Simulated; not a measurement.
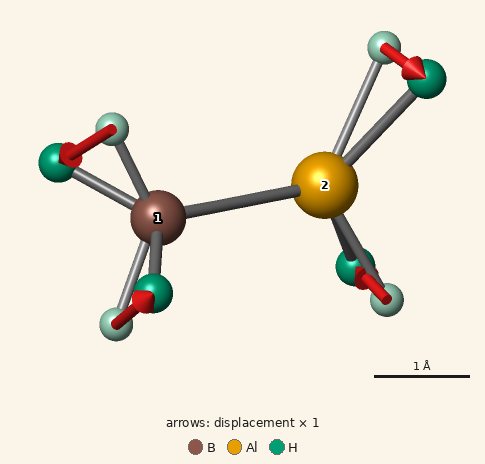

A relaxation of AlBH4 (coarse preliminary run). The starting structure is drawn faded, the final one solid; red arrows show the displacements, at their true length. The two geometries are superimposed by the best rigid fit.

Style: ball-and-stick. Shown at a tilt.

The start comes from a force field.

Level of theory: RKS PBE-D4/def2-SVP.

Input file:
```yaml
crystal:
  periodic: [false, false, false]
  atoms:
    - {symbol: B, position_ang: [0.006200, -1.151600, 0.045700]}
    - {symbol: Al, position_ang: [0.018900, 0.953200, -0.037000]}
    - {symbol: H, position_ang: [-0.914400, -1.648200, 0.649000]}
    - {symbol: H, position_ang: [0.834000, -1.732100, -0.558500]}
    - {symbol: H, position_ang: [1.159700, 1.682900, -0.904300]}
    - {symbol: H, position_ang: [-1.062400, 1.831700, 0.758900]}
basis:
  gaussian: {orbitals: def2-SVP}
hamiltonian: {xc: pbe, dispersion: d4}
relax: {f_tol: 0.03, max_steps: 200}
```

Run as
```bash
dft run in.yaml --threads 2 --pin off --events-out ev --progress --plain --max-ram 4352MiB
```

### Atoms of which element are displaced furthest, and by how much?

Hydrogen: up to 1.05 Å, against 0.04 Å for boron.

### Describe the change and its energy.

H4 moves most after the best rigid fit: 1.05 Å. By element the largest moves are H 1.05 Å, B 0.04 Å, Al 0.04 Å. Among the contacts that change: B1–H4 1.178 → 1.222 Å, B1–H3 1.208 → 1.222 Å, B1–Al2 2.106 → 2.114 Å, Al2–H6 1.605 → 1.610 Å. Bond angles that change, for instance: H3–B1–H4 126.1° → 114.1°, Al2–B1–H3 115.8° → 123.3°, Al2–B1–H4 117.9° → 122.6°. Among other motions, groups turn about B1–Al2 by about 90°. After 8 geometry steps the energy has fallen by 7.63 kcal/mol. The largest force component goes from 0.88 to 0.03 eV/Å.

Cost: the run behind this (6 atoms in its input) took 3.7 s (wall time) on 2 threads of Intel Xeon Platinum 8488C. The host was shared, so the time is rough. The program was a development build.
